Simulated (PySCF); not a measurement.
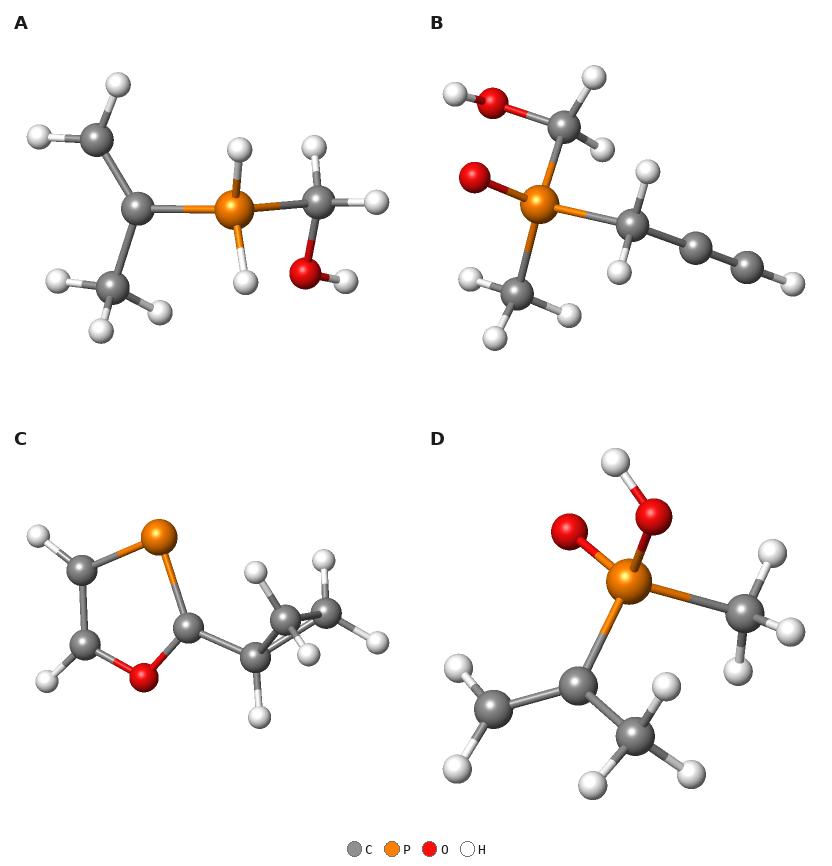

(Drawn from a calculation with PySCF.)

Question: Which panel belongs to which SMILES?
(1) C=C(C)[PH2+]CO
(2) C#CC[P@@](C)(=O)CO
(3) c1cpc(C2CC2)o1
(4) C=C(C)[P@@](C)(=O)O

Answer: A is (1), B is (2), C is (3), D is (4).

Timing: 4 timed runs behind this (inputs of 15 to 17 atoms) needed 86 s to 3 min of wall time each, on one thread (processor not recorded).
